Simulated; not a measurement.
# TiSi3: one candidate structure

Where does TiSi3 go from the start given, AlF3 type (R-3c, No. 167)?

Method: DFT PBE, scalar-relativistic, plane waves, PAW.

## (1) The system as given

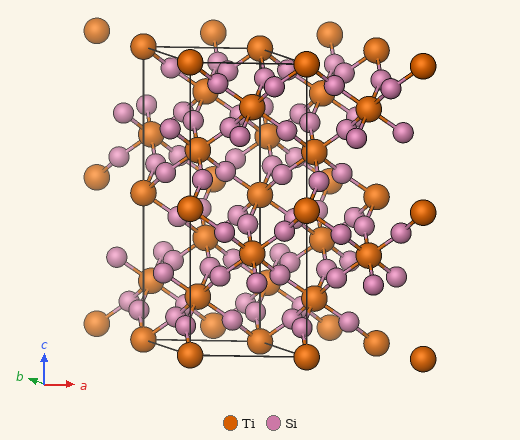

The starting structure, seen slightly off an axis (titanium orange, silicon pink). 2×2×1 cells are drawn. Atoms on the faces are drawn again on the opposite ones. The cell drawn here is the conventional one.

As a file:

```cif
data_structure
_symmetry_space_group_name_H-M 'R-3c:H'
_symmetry_Int_Tables_number 167
_cell_length_a 5.6213
_cell_length_b 5.6213
_cell_length_c 14.1901
_cell_angle_alpha 90.000
_cell_angle_beta 90.000
_cell_angle_gamma 120.000
_cell_volume 388.32
loop_
_atom_site_label
_atom_site_type_symbol
_atom_site_symmetry_multiplicity
_atom_site_Wyckoff_symbol
_atom_site_fract_x
_atom_site_fract_y
_atom_site_fract_z
_atom_site_occupancy
Ti1 Ti 6 b 0.33333 0.66667 0.16667 1
Si1 Si 18 e 0.09417 0.33333 0.08333 1
```

## (2) A first look at the start

input.yaml

```yaml
crystal:
  lattice:
    - [2.8106628927, 1.6227369776, 4.7300191356]
    - [-2.8106628927, 1.6227369776, 4.7300191356]
    - [0.0, -3.2454739554, 4.7300191356]
  atoms:
    - { symbol: Ti, position: [0.5, 0.5, 0.5] }
    - { symbol: Ti, position: [0.0, 0.0, 0.0] }
    - { symbol: Si, position: [0.1775, 0.3225, 0.75] }
    - { symbol: Si, position: [0.75, 0.1775, 0.3225] }
    - { symbol: Si, position: [0.3225, 0.75, 0.1775] }
    - { symbol: Si, position: [0.8225, 0.6775, 0.25] }
    - { symbol: Si, position: [0.25, 0.8225, 0.6775] }
    - { symbol: Si, position: [0.6775, 0.25, 0.8225] }
basis:
  ecutwfc: 420
kpoints:
  mp_grid: { grid: [6, 6, 6] }
hamiltonian:
  xc: pbe
scf:
  occupations: { method: gaussian, width: 0.1 }
  lower_state_search: "off"
output:
  forces: true
  stress: true
  eigenvalues: true
```

The run is started by

```
dft run input.yaml --threads 1 --pin off --max-ram 2560MiB --backend cpu --events-out ev --progress --plain --runs-dir out
```

Output (excerpt; [...] marks lines left out):

```text
[...]
SCF converged after 8 iterations
Free energy (F): -8797.748967 eV
[...]
E sigma→0 (E₀):  -8797.744253 eV
Entropy (-TS):   -0.009428 eV (-1.179 meV/atom)
Fermi energy:    9.203104 eV
[...]
--- Forces (eV/Å), atoms counted from 1 ---
  atom   1  Ti    -0.00000000     0.00000000     0.00000000
  atom   2  Ti     0.00000000     0.00000000     0.00000000
  atom   3  Si    -1.14298971     0.00000000     0.00000000
  atom   4  Si     0.57149486    -0.98985813    -0.00000000
  atom   5  Si     0.57149486     0.98985813     0.00000000
  atom   6  Si     1.14298971    -0.00000000     0.00000000
  atom   7  Si    -0.57149486     0.98985813     0.00000000
  atom   8  Si    -0.57149486    -0.98985813    -0.00000000
[...]
--- Stress (GPa, compression-positive) ---
       53.852355       0.000000      -0.000000
        0.000000      53.852355      -0.000000
       -0.000000      -0.000000      55.226057
  P = ⅓ Tr σ = 54.3103 GPa (543.103 kbar)
--- Band table (eV; the first three rows and the last of 32) ---
[...]
```

Wall time 2.6 s (1 thread of AMD EPYC 9R45 (Zen 5), shared host); peak memory 0.5 GiB.

The probe gives pressure 54.3 GPa, largest force 1.14 eV/Å, gap on this mesh none (metal). Stress or forces are large, so a loose relaxation on a coarse mesh comes first.

## (3) Rough relaxation on the coarse mesh

input.yaml: that of step 2 with these lines changed.

```diff
@@ -27 +27,6 @@
   eigenvalues: true
+relax:
+  adjacent_minimum: "off"
+  f_tol: 0.04
+  max_steps: 70
+  cell: { stress_tol: 0.4 }
```

The run is started by

```
dft run input.yaml --threads 1 --pin off --max-ram 2560MiB --backend cpu --events-out ev --progress --plain --runs-dir out
```

Output:

```text
Warning: RAYON_NUM_THREADS=1 ignored (pool sized by the plan → 1); use --threads N
Engine: dft, x86_64-unknown-linux-gnu
Pseudopotentials: kind: paw
Pseudopotential: Ti, paw, valence charge 12, recommended cutoff 420 eV (normal), Ti.paw
Pseudopotential: Si, paw, valence charge 4, recommended cutoff 420 eV (normal), Si.paw
Functional definition: PBE
  parameter kappa = 0.804
  parameter beta = 0.06672455060314922
  exchange = pbe_x(kappa = kappa, mu = beta*pi^2/3)
  correlation = pbe_c(beta = beta)
Crystal: 8 atoms, lattice volume = 129.441 Å³
Basis set: ecut = 420 eV, 2547 PW (Γ), exchange–correlation on 80×80×80 points (8 copies of the dense FFT grid, shifted against one another)
Bands: 32, of which v1, the nominal top of the filled ones, is band 24 counted from 1 (23 counted from 0)
Symmetry: 12 space group operations
Space group: R-3c (ITA 167), of the structure as read, at distance tolerance 5.1e-5 Å
k-points: 32 of 216
Non-local potential: Ti, projectors of the file, l = 0: 3, l = 1: 2, l = 2: 3, l = 3: 1
Non-local potential: Si, projectors of the file, l = 0: 2, l = 1: 2, l = 2: 2
PAW form: soft (Blöchl's): semilocal exchange-correlation on the pseudo side does not see the compensation charge
PAW one-centre angular grid: Ti, 590 points (default); XC on 64 Gauss nodes
PAW one-centre angular grid: Si, 110 points (default); XC on 64 Gauss nodes
Initial density: superposition of atomic densities (neutral atoms: chi_scale 0, normalization atom), corrected by the library's trained network
Initial wavefunctions: pseudopotential atomic-orbital guess
Functional: x = pbe(κ = 0.804, μ = 0.2195149727645171), c = pbe(β = 0.06672455060314922)
SCF iter   1: F=—  HF=-8797.727052 eV  |F-HF|=—  |Δ(HF+E_count)|=         —  Δρ=5.99e-3  dr2=3.75e-2  ethr=1.77e-3  ⟨swp⟩=6.8  Hψ=5221  notcnv=0  defer=4
preconditioner: auto → Kerker (q_TF=auto, 2.313 Å⁻¹)  [metal: Δε(μ)=0.091 eV  Ē_g=6.387 eV  σ=0.100 eV  W_gap=0.48  n_scr=26 (ndim 8)  ℏωp=18.5 eV  f_vac=0.000  D(μ)=1.82/eV (n_scr^D=14)]
SCF iter   2: F=—  HF=-8797.736658 eV  |F-HF|=—  |Δ(HF+E_count)|=   9.61e-3  Δρ=2.97e-3  dr2=6.12e-3  ethr=7.82e-5  ⟨swp⟩=2.4  Hψ=1536  notcnv=0  defer=4
preconditioner: auto → Resta (q_TF=auto, 2.313 Å⁻¹)  ε∞=9.4  [insulator: Δε(μ)=0.096 eV  Ē_g=6.386 eV  σ=0.100 eV  W_gap=0.50  n_scr=26 (ndim 8)  ℏωp=18.5 eV  f_vac=0.000  D(μ)=1.86/eV (n_scr^D=14)  ε∞_Penn≈9.4]
SCF iter   3: F=—  HF=-8797.747672 eV  |F-HF|=—  |Δ(HF+E_count)|=   1.10e-2  Δρ=1.54e-3  dr2=4.17e-3  ethr=1.27e-5  ⟨swp⟩=2.0  Hψ=1568  notcnv=0  defer=4
SCF iter   4: F=—  HF=-8797.748389 eV  |F-HF|=—  |Δ(HF+E_count)|=   7.18e-4  Δρ=3.40e-4  dr2=2.11e-4  ethr=8.69e-6  ⟨swp⟩=2.0  Hψ=1320  notcnv=0  defer=4
SCF iter   5: F=—  HF=-8797.748976 eV  |F-HF|=—  |Δ(HF+E_count)|=   5.86e-4  Δρ=1.23e-4  dr2=4.64e-5  ethr=4.40e-7  ⟨swp⟩=2.0  Hψ=1473  notcnv=0  defer=4
SCF iter   6: F=—  HF=-8797.748967 eV  |F-HF|=—  |Δ(HF+E_count)|=   8.92e-6  Δρ=5.79e-5  dr2=1.09e-5  ethr=9.66e-8  ⟨swp⟩=2.6  Hψ=1355  notcnv=0  defer=12
SCF iter   7: F=—  HF=-8797.748967 eV  |F-HF|=—  |Δ(HF+E_count)|=   5.45e-7  Δρ=1.31e-5  dr2=2.70e-7  ethr=2.28e-8  ⟨swp⟩=2.0  Hψ=1472  notcnv=0  defer=16
SCF iter   8: F=-8797.748967 eV  HF=-8797.748967 eV  |F-HF|=1.49e-9  |Δ(HF+E_count)|=   2.48e-9  Δρ=1.84e-6  dr2=4.70e-9  ethr=2.08e-10  ⟨swp⟩=10.5  Hψ=4614  notcnv=0
SCF 1 converged in 8 iterations: F = -8797.748967 eV  dr2 = 4.70e-9
relax step   1: F+E_penalty+E_count = -8797.74896737 eV  Δ(F+E_penalty+E_count) = +0.000e0 eV  max|allowed force component| = 1.143e0 eV/Å  Δτ_max = 0.0000 Å  P = +54.310 GPa  Ω = 129.441 Å³  (8 SCF iters, dr2 threshold 1.00e-7 eV, accepted)
[... from here on, the SCF cycles and remarks between the steps are left out ...]
relax step   2: F+E_penalty+E_count = -8802.81892601 eV  Δ(F+E_penalty+E_count) = -5.070e0 eV  max|allowed force component| = 6.082e-1 eV/Å  Δτ_max = 0.0127 Å  P = +30.668 GPa  Ω = 148.737 Å³  energy of the carried Pulay correction = -3.351e-3 eV  (7 SCF iters, dr2 threshold 8.00e-7 eV, accepted)
relax step   3: F+E_penalty+E_count = -8805.71700183 eV  Δ(F+E_penalty+E_count) = -2.898e0 eV  max|allowed force component| = 1.607e-1 eV/Å  Δτ_max = 0.0146 Å  P = +14.580 GPa  Ω = 169.585 Å³  energy of the carried Pulay correction = -6.489e-3 eV  (7 SCF iters, dr2 threshold 8.00e-7 eV, accepted)
relax step   4: F+E_penalty+E_count = -8806.94447033 eV  Δ(F+E_penalty+E_count) = -1.227e0 eV  max|allowed force component| = 1.226e-1 eV/Å  Δτ_max = 0.0332 Å  P = +5.182 GPa  Ω = 190.089 Å³  energy of the carried Pulay correction = -9.184e-3 eV  (6 SCF iters, dr2 threshold 8.00e-7 eV, accepted)
relax step   5: F+E_penalty+E_count = -8807.41030521 eV  Δ(F+E_penalty+E_count) = -4.658e-1 eV  max|allowed force component| = 1.699e-1 eV/Å  Δτ_max = 0.1463 Å  P = +0.112 GPa  Ω = 208.666 Å³  energy of the carried Pulay correction = -1.135e-2 eV  (6 SCF iters, dr2 threshold 8.00e-7 eV, accepted)
relax step   6: F+E_penalty+E_count = -8807.52107603 eV  Δ(F+E_penalty+E_count) = -1.108e-1 eV  max|allowed force component| = 7.646e-2 eV/Å  Δτ_max = 0.1208 Å  P = +0.651 GPa  Ω = 208.408 Å³  energy of the carried Pulay correction = -1.132e-2 eV  (5 SCF iters, dr2 threshold 8.00e-7 eV, accepted)
relax step   7: F+E_penalty+E_count = -8807.56310638 eV  Δ(F+E_penalty+E_count) = -4.203e-2 eV  max|allowed force component| = 9.695e-3 eV/Å  Δτ_max = 0.1189 Å  P = +0.015 GPa  Ω = 211.577 Å³  energy of the carried Pulay correction = -1.167e-2 eV  (5 SCF iters, dr2 threshold 8.00e-7 eV, accepted)
relax step   8: F+E_penalty+E_count = -8807.90433667 eV  Δ(F+E_penalty+E_count) = -3.412e-1 eV  max|allowed force component| = 9.658e-3 eV/Å  Δτ_max = 0.0000 Å  P = +2.118 GPa  Ω = 211.577 Å³  stress off target by 2.92e0 GPa  SCF on the basis re-selected at this cell (its energy is not comparable with the rows above)  (7 SCF iters)
relax step   9: F+E_penalty+E_count = -8807.99933578 eV  Δ(F+E_penalty+E_count) = -9.500e-2 eV  max|allowed force component| = 6.358e-3 eV/Å  Δτ_max = 0.0065 Å  P = +1.122 GPa  Ω = 214.384 Å³  energy of the carried Pulay correction = -3.025e-4 eV  (6 SCF iters, dr2 threshold 8.00e-7 eV, accepted)
relax step  10: F+E_penalty+E_count = -8808.08026163 eV  Δ(F+E_penalty+E_count) = -8.093e-2 eV  max|allowed force component| = 3.748e-3 eV/Å  Δτ_max = 0.0041 Å  P = +0.204 GPa  Ω = 216.605 Å³  energy of the carried Pulay correction = -5.771e-4 eV  (6 SCF iters, dr2 threshold 8.00e-7 eV, accepted)
relax step  11: F+E_penalty+E_count = -8808.16620894 eV  Δ(F+E_penalty+E_count) = -8.595e-2 eV  max|allowed force component| = 4.394e-3 eV/Å  Δτ_max = 0.0013 Å  P = -0.117 GPa  Ω = 215.584 Å³  energy of the carried Pulay correction = -4.835e-4 eV  (6 SCF iters, dr2 threshold 8.00e-7 eV, accepted)
relax step  12: F+E_penalty+E_count = -8808.27279201 eV  Δ(F+E_penalty+E_count) = -1.066e-1 eV  max|allowed force component| = 5.146e-3 eV/Å  Δτ_max = 0.0023 Å  P = -0.244 GPa  Ω = 212.962 Å³  energy of the carried Pulay correction = -2.312e-4 eV  (5 SCF iters, dr2 threshold 8.00e-7 eV, accepted)
relax step  13: F+E_penalty+E_count = -8808.39454948 eV  Δ(F+E_penalty+E_count) = -1.218e-1 eV  max|allowed force component| = 5.290e-3 eV/Å  Δτ_max = 0.0025 Å  P = -0.342 GPa  Ω = 209.336 Å³  energy of the carried Pulay correction = +6.895e-5 eV  (5 SCF iters, dr2 threshold 8.00e-7 eV, accepted)
relax step  14: F+E_penalty+E_count = -8808.53660764 eV  Δ(F+E_penalty+E_count) = -1.421e-1 eV  max|allowed force component| = 5.096e-3 eV/Å  Δτ_max = 0.0028 Å  P = -0.435 GPa  Ω = 204.820 Å³  energy of the carried Pulay correction = +3.685e-4 eV  (6 SCF iters, dr2 threshold 8.00e-7 eV, accepted)
relax step  15: F+E_penalty+E_count = -8808.70931693 eV  Δ(F+E_penalty+E_count) = -1.727e-1 eV  max|allowed force component| = 5.362e-3 eV/Å  Δτ_max = 0.0033 Å  P = -0.445 GPa  Ω = 199.403 Å³  energy of the carried Pulay correction = +6.372e-4 eV  (6 SCF iters, dr2 threshold 8.00e-7 eV, accepted)
relax step  16: F+E_penalty+E_count = -8808.94886749 eV  Δ(F+E_penalty+E_count) = -2.396e-1 eV  max|allowed force component| = 7.304e-3 eV/Å  Δτ_max = 0.0031 Å  P = -0.320 GPa  Ω = 193.266 Å³  energy of the carried Pulay correction = +8.477e-4 eV  (7 SCF iters, dr2 threshold 8.00e-7 eV, accepted)
relax step  17: F+E_penalty+E_count = -8809.16931455 eV  Δ(F+E_penalty+E_count) = -2.204e-1 eV  max|allowed force component| = 6.434e-3 eV/Å  Δτ_max = 0.0020 Å  P = -0.308 GPa  Ω = 186.729 Å³  energy of the carried Pulay correction = +9.901e-4 eV  (7 SCF iters, dr2 threshold 8.00e-7 eV, accepted)
relax step  18: F+E_penalty+E_count = -8809.20654769 eV  Δ(F+E_penalty+E_count) = -3.723e-2 eV  max|allowed force component| = 3.864e-4 eV/Å  Δτ_max = 0.0056 Å  P = +0.579 GPa  Ω = 178.013 Å³  energy of the carried Pulay correction = +1.098e-3 eV  (7 SCF iters, dr2 threshold 8.00e-7 eV, accepted)
relax step  19: F+E_penalty+E_count = -8809.22327463 eV  Δ(F+E_penalty+E_count) = -1.673e-2 eV  max|allowed force component| = 1.184e-3 eV/Å  Δτ_max = 0.0120 Å  P = -1.061 GPa  Ω = 184.294 Å³  energy of the carried Pulay correction = +1.016e-3 eV  (6 SCF iters, dr2 threshold 8.00e-7 eV, accepted)
relax step  20: F+E_penalty+E_count = -8809.15872528 eV  Δ(F+E_penalty+E_count) = +6.455e-2 eV  max|allowed force component| = 9.859e-4 eV/Å  Δτ_max = 0.0269 Å  P = +2.656 GPa  Ω = 178.440 Å³  energy of the carried Pulay correction = +1.124e-3 eV  (7 SCF iters, dr2 threshold 8.00e-7 eV, rejected (line search))
relax step  21: F+E_penalty+E_count = -8809.23186537 eV  Δ(F+E_penalty+E_count) = -8.591e-3 eV  max|allowed force component| = 1.459e-3 eV/Å  Δτ_max = 0.0058 Å  P = -0.039 GPa  Ω = 181.614 Å³  energy of the carried Pulay correction = +1.061e-3 eV  (9 SCF iters, accepted)
relax step  22: F+E_penalty+E_count = -8809.76327090 eV  Δ(F+E_penalty+E_count) = -5.314e-1 eV  max|allowed force component| = 1.597e-3 eV/Å  Δτ_max = 0.0000 Å  P = +2.370 GPa  Ω = 181.614 Å³  stress off target by 6.94e0 GPa  SCF on the basis re-selected at this cell (its energy is not comparable with the rows above)  (7 SCF iters)
relax step  23: F+E_penalty+E_count = -8809.86087316 eV  Δ(F+E_penalty+E_count) = -9.760e-2 eV  max|allowed force component| = 1.276e-3 eV/Å  Δτ_max = 0.0030 Å  P = +1.740 GPa  Ω = 181.863 Å³  energy of the carried Pulay correction = -5.516e-5 eV  (6 SCF iters, dr2 threshold 8.00e-7 eV, accepted)
relax step  24: F+E_penalty+E_count = -8809.94312335 eV  Δ(F+E_penalty+E_count) = -8.225e-2 eV  max|allowed force component| = 5.919e-4 eV/Å  Δτ_max = 0.0050 Å  P = +0.480 GPa  Ω = 183.532 Å³  energy of the carried Pulay correction = -2.637e-4 eV  (6 SCF iters, dr2 threshold 8.00e-7 eV, accepted)
relax step  25: F+E_penalty+E_count = -8809.95562971 eV  Δ(F+E_penalty+E_count) = -1.251e-2 eV  max|allowed force component| = 2.412e-4 eV/Å  Δτ_max = 0.0014 Å  P = +0.131 GPa  Ω = 183.533 Å³  energy of the carried Pulay correction = -2.903e-4 eV  (6 SCF iters, dr2 threshold 8.00e-7 eV, accepted)
relax step  26: F+E_penalty+E_count = -8809.95647646 eV  Δ(F+E_penalty+E_count) = -8.468e-4 eV  max|allowed force component| = 2.405e-4 eV/Å  Δτ_max = 0.0000 Å  P = +0.140 GPa  Ω = 183.533 Å³  stress off target by 1.47e-1 GPa  SCF on the basis re-selected at this cell (its energy is not comparable with the rows above)  (6 SCF iters)
basis re-selected at this cell: Δ(F+E_penalty+E_count) = -8.468e-4 eV, ΔP = +0.009 GPa vs the last step (what re-selecting the basis moved, of the pressure what is left beyond the Pulay correction that the steps carried, after the strain that the cell walked since its last selection, with what the two solves' SCF thresholds leave and, on support functions, any second-order correction that the steps lacked; it is no measure of the basis error at this ecutwfc). This SCF's stress stands 1.47e-1 GPa from its target on what of the cell is left free (relax.cell.stress_tol is 4.00e-1 GPa) and its largest allowed force component is 2.40e-4 eV/Å (relax.f_tol is 4.00e-2 eV/Å): within both
SCF converged after 6 iterations
Free energy (F): -8809.956476 eV
Harris-Foulkes:  -8809.956476 eV  (|F-HF|=3.64e-12)
Internal energy: -8809.933551 eV  (E = F + TS)
E sigma→0 (E₀):  -8809.945014 eV
Entropy (-TS):   -0.022925 eV (-2.866 meV/atom)
Fermi energy:    5.691152 eV
--- Per-component energies (eV) ---
  E_band       = -481.197030
  E_kinetic    = 782.028771
  E_local      = -3113.644609  (includes V_loc(G=0)·N_el)
  E_nonlocal   = 173.079466
  E_hartree    = 1276.516526
  E_xc         = -523.385057
  E_vxc        = -520.441478  (∫ρ·V_xc dr)
  E_paw        = -5170.483249  (= ΣΔE_a)
  E_vpaw       = -355.252626  (= ΣTr[D̂ρ^β])
  E_aug_tail   = 0.000309  (compensation charges beyond the density's cutoff)
  E_ewald      = -2234.045709
  E_smearing   = -0.022925  (= −TS)
  E_closure    = 0.000000  (closes the sum)
  Σ components = -8809.956476   (vs F -8809.956476, Δ=0.00e0)
--- Forces (eV/Å), atoms counted from 1 ---
  atom   1  Ti     0.00000000    -0.00000000    -0.00000000
  atom   2  Ti     0.00000000     0.00000000     0.00000000
  atom   3  Si     0.00024045     0.00000000     0.00000000
  atom   4  Si    -0.00012023     0.00020824     0.00000000
  atom   5  Si    -0.00012023    -0.00020824    -0.00000000
  atom   6  Si    -0.00024045    -0.00000000    -0.00000000
  atom   7  Si     0.00012023    -0.00020824    -0.00000000
  atom   8  Si     0.00012023     0.00020824     0.00000000
  max |Σ_I F_I| component: 5.42e-20 eV/Å
--- Stress (GPa, compression-positive) ---
        0.146731       0.000000      -0.000000
        0.000000       0.146731       0.000000
       -0.000000       0.000000       0.127371
  P = ⅓ Tr σ = 0.1403 GPa (1.403 kbar)
--- Band table (eV; the first three rows and the last of 32) ---
  k-point 0: bands = ["-51.3136", "-51.3134", "-27.6571", "-27.6571", "-27.6563", "-27.6563", "-27.4892", "-27.4847", "-5.4031", "-4.8335", "-0.1726", "0.6391", "1.2425", "1.2425", "1.4726", "1.8234", "1.8234", "3.1301", "3.1301", "3.8540", "3.8540", "3.8797", "4.8489", "4.8489", "5.1130", "6.2086", "6.2086", "7.4307", "7.5246", "7.5246", "7.6978", "7.6978"]
[... 3 lines left out ...]
--- Relaxed structure (23 steps of the walk, 22 accepted, 3 SCFs on fresh bases) ---
  F+E_penalty+E_count = -8809.95647646 eV   max|allowed force component| = 2.405e-4 eV/Å   (the final SCF, on the basis selected at the relaxed cell)
  cell:  # Å, volume = 183.5329 Å³
    - [2.5053285942088896, 1.446452138215484, 8.440998510589324]
    - [-2.5053285942088896, 1.446452138215484, 8.440998510589324]
    - [-8.785750726023565e-33, -2.892904276609423, 8.440998510558742]
  atoms:
    - { symbol: Ti, position: [0.5, 0.5, 0.5] }
    - { symbol: Ti, position: [-1.214741509714106e-18, 6.802360723451857e-19, 5.345054373657929e-19] }
    - { symbol: Si, position: [0.24978457500236637, 0.2502154249976336, 0.75] }
    - { symbol: Si, position: [0.75, 0.2497845750023665, 0.2502154249976337] }
    - { symbol: Si, position: [0.25021542499763355, 0.7500000000000002, 0.2497845750023664] }
    - { symbol: Si, position: [0.7502154249976337, 0.7497845750023664, 0.2500000000000001] }
    - { symbol: Si, position: [0.2500000000000004, 0.7502154249976338, 0.7497845750023666] }
    - { symbol: Si, position: [0.7497845750023662, 0.24999999999999956, 0.7502154249976334] }
```

Run time: 92 s. Hardware: 1 thread of AMD EPYC 9R45 (Zen 5), shared host; peak memory 0.68 GiB.

The steps of the relaxation:

| step | energy from step 1 (eV/cell) | largest force component (eV/Å) | pressure (GPa) | volume (Å³) |
| --- | --- | --- | --- | --- |
| 1 | 0.0000 | 1.1430 | 54.31 | 129.44 |
| 2 | -5.0700 | 0.6082 | 30.67 | 148.74 |
| 3 | -7.9680 | 0.1607 | 14.58 | 169.58 |
| 4 | -9.1955 | 0.1226 | 5.18 | 190.09 |
| 5 | -9.6613 | 0.1699 | 0.11 | 208.67 |
| 6 | -9.7721 | 0.0765 | 0.65 | 208.41 |
| 7 | -9.8141 | 0.0097 | 0.02 | 211.58 |
| 8 | -10.1554 | 0.0097 | 2.12 | 211.58 |
| 9 | -10.2504 | 0.0064 | 1.12 | 214.38 |
| 10 | -10.3313 | 0.0037 | 0.20 | 216.60 |
| 11 | -10.4172 | 0.0044 | -0.12 | 215.58 |
| 12 | -10.5238 | 0.0051 | -0.24 | 212.96 |
| 13 | -10.6456 | 0.0053 | -0.34 | 209.34 |
| 14 | -10.7876 | 0.0051 | -0.44 | 204.82 |
| 15 | -10.9604 | 0.0054 | -0.45 | 199.40 |
| 16 | -11.1999 | 0.0073 | -0.32 | 193.27 |
| 17 | -11.4203 | 0.0064 | -0.31 | 186.73 |
| 18 | -11.4576 | 0.0004 | 0.58 | 178.01 |
| 19 | -11.4743 | 0.0012 | -1.06 | 184.29 |
| 20 | -11.4098 | 0.0010 | 2.66 | 178.44 |
| 21 | -11.4829 | 0.0015 | -0.04 | 181.61 |
| 22 | -12.0143 | 0.0016 | 2.37 | 181.61 |
| 23 | -12.1119 | 0.0013 | 1.74 | 181.86 |
| 24 | -12.1942 | 0.0006 | 0.48 | 183.53 |
| 25 | -12.2067 | 0.0002 | 0.13 | 183.53 |
| 26 | -12.2075 | 0.0002 | 0.14 | 183.53 |

Step 1 is the start. Steps 8, 22, 26 each repeat the geometry before them on a plane-wave basis chosen anew, so the energy can jump there without any move. Step 20 was tried and not accepted.

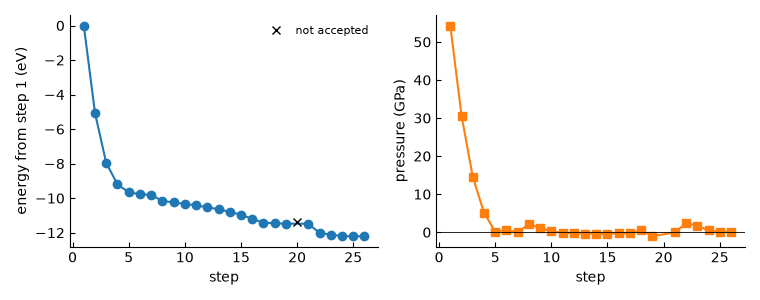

Energy and pressure along the relaxation.

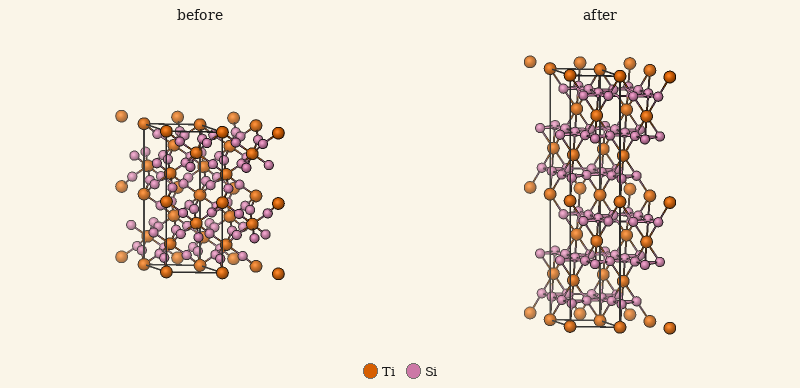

Before and after, at one scale.

Lengths and angles in the start's conventional setting:

|  | before | after | change |
| --- | --- | --- | --- |
| a (Å) | 5.621 | 5.011 | -10.9 % |
| b (Å) | 5.621 | 5.011 | -10.9 % |
| c (Å) | 14.190 | 25.323 | +78.5 % |
| volume (Å³/atom) | 16.18 | 22.94 | +41.8 % |
| shortest distance (Å) | 2.049 | 2.505 | +22.3 % |
| space group (0.01 Å) | R-3c | R-3m | changed |

Forces and stress were held to the start's 12 operations: a distortion of lower symmetry was not tested.

[end of part 1 of 2]
